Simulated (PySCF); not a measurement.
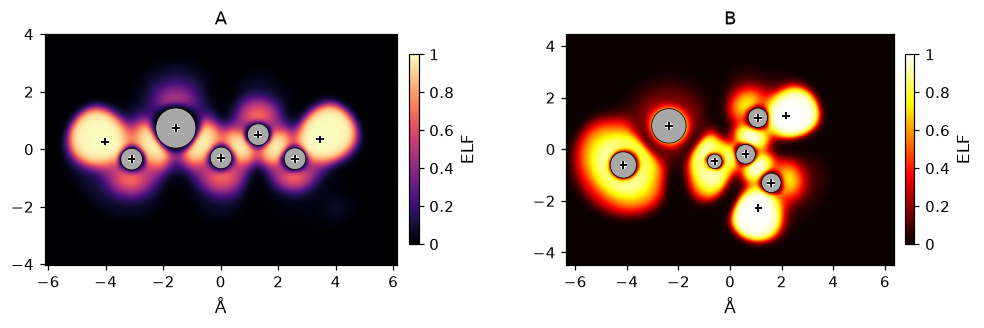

The electron localisation function of 2 systems, each on a plane through atoms (crosses mark nuclei in the plane; grey discs cover the cores).

Level of theory: PySCF, wB97X-D/def2-SVPD, SCF density, gas phase.

System 1: C$_{5}$H$_{14}$Si, the plane of atoms C8, C9 and C10. Geometry: PBE0-D3(BJ)/def2-SVP.

```csv
atom,x (Å),y (Å),z (Å)
Si,0.6398,1.8663,0.6820
H,0.6507,1.9380,2.1802
H,2.0699,1.8282,0.2334
C,-0.2006,3.3950,-0.0212
H,-1.2507,3.4539,0.3050
H,-0.1864,3.3797,-1.1222
H,0.3091,4.3122,0.3113
C,-0.2303,0.2869,0.1291
C,0.4147,-1.0024,0.6355
C,-0.3101,-2.2821,0.2217
C,-0.3107,-2.5473,-1.2761
H,-1.2829,0.3415,0.4633
H,-0.2650,0.3010,-0.9747
H,1.4612,-1.0528,0.2828
H,0.4755,-0.9707,1.7370
H,0.1572,-3.1359,0.7414
H,-1.3509,-2.2400,0.5901
H,-0.8023,-3.5028,-1.5139
H,-0.8427,-1.7601,-1.8328
H,0.7168,-2.5944,-1.6722
```

System 2: C$_{3}$H$_{6}$Cl$_{3}$InO (SMILES CC(C)=[O]->[In]([Cl])([Cl])[Cl]), the plane of atoms C4, C3 and C5. Geometry: PBE0-D3(BJ)/def2-SVP; core potentials replace the inner electrons of In.

```xyz
14

In   -0.5000   -0.9974   -2.3042
O    -0.4474   -0.9192   -0.0596
C    -0.0069   -0.0372    0.6788
C    -0.1095   -0.2151    2.1530
C     0.6193    1.1966    0.1298
H     0.8937   -0.1427    2.6025
H    -0.7023    0.6131    2.5746
H    -0.5737   -1.1772    2.3982
H    -0.1099    1.6916   -0.5346
H     1.4638    0.8979   -0.5151
H     0.9587    1.8888    0.9087
Cl    1.8259   -0.8424   -2.6454
Cl   -1.6958    0.9956   -2.6684
Cl   -1.6354   -2.9962   -2.6751
```

### Match each panel to its system.

Panel A is system 1, C$_{5}$H$_{14}$Si: the plane holds Si, C and H. C–C (1.53 Å): the ELF peaks at about 0.95 between the atoms; a shared electron pair. Panel B is system 2, C$_{3}$H$_{6}$Cl$_{3}$InO: the plane holds In, O, C, H and Cl. C–O (1.23 Å): the ELF peaks at about 0.90 between the atoms: a polar covalent bond.

Of two timed runs behind this (TDDFT wB97X-D/def2-SVPD; inputs of 14 to 20 atoms), the shorter took 9.4 min of wall time and the longer 23 min, on one thread of AMD EPYC or Intel Xeon at 2.5 GHz. The hosts were shared with other jobs.
